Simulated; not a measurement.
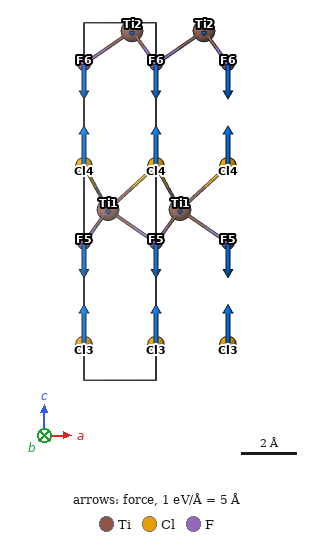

Starting geometry of a crystal of TiClF (a generated structure, set up in P6_3mc) with the computed forces as blue arrows. A ball-and-stick model of the cell of the calculation, repeated 2 × 1 × 1 with one cell outlined, seen along the b axis.

All numbers below come from an electronic-structure code, DFT PBE, scalar-relativistic, plane waves, PAW. Settings: plane-wave cutoff 420 eV; k-point mesh 12 × 12 × 2; occupations gaussian; smearing width 0.02 eV; no spin polarisation; cell relaxed at fixed volume; force threshold 0.01 eV/Å; at most 30 steps.

**Is this structure relaxed? If not, where do the atoms go?**

It isn't relaxed: the largest force vector, on Cl atoms, is 0.30 eV/Å. The atoms end up moving mostly along the starting forces (cosine between the two patterns 1.00). After 3 accepted moves (5 points after the start) the energy has fallen by 4.0 meV per atom. The largest force component goes from 0.3 to 0.0055 eV/Å. Pressure: 2.62 GPa at the start and 0.22 GPa at the end. At 2 points the geometry stayed and the basis and grid were re-selected for the new cell (energy shift of 0.1 meV per atom at most each time). The largest moves relative to the cell, 0.042 Å, are those of Cl3 and Cl4. Cl4 goes along +c. Largest moves by element: Cl 0.042 Å, F 0.039 Å, Ti 0.003 Å. The drawn cell changes at constant volume: a = b 3.057 → 3.086 Å (+0.9 %), c 13.146 → 12.904 Å (−1.8 %). Some distances before and after: Ti1–Ti1 3.057 → 3.086 Å, Ti1–Cl4 2.390 → 2.413 Å, Ti1–F5 2.144 → 2.165 Å. The space group stays P6_3mc (No. 186).

Timing: the PBE fixed-volume relaxation behind this (6 atoms in its input) took 76 s (wall time) on one thread of Intel Xeon at 2.7 GHz, with a peak memory of 0.44 GiB. Launch command: `dft run input.yaml --threads 1 --pin off --max-ram 2560MiB --backend cpu --events-out ev --progress --plain --runs-dir out`. The host was shared, and the program was a development build.
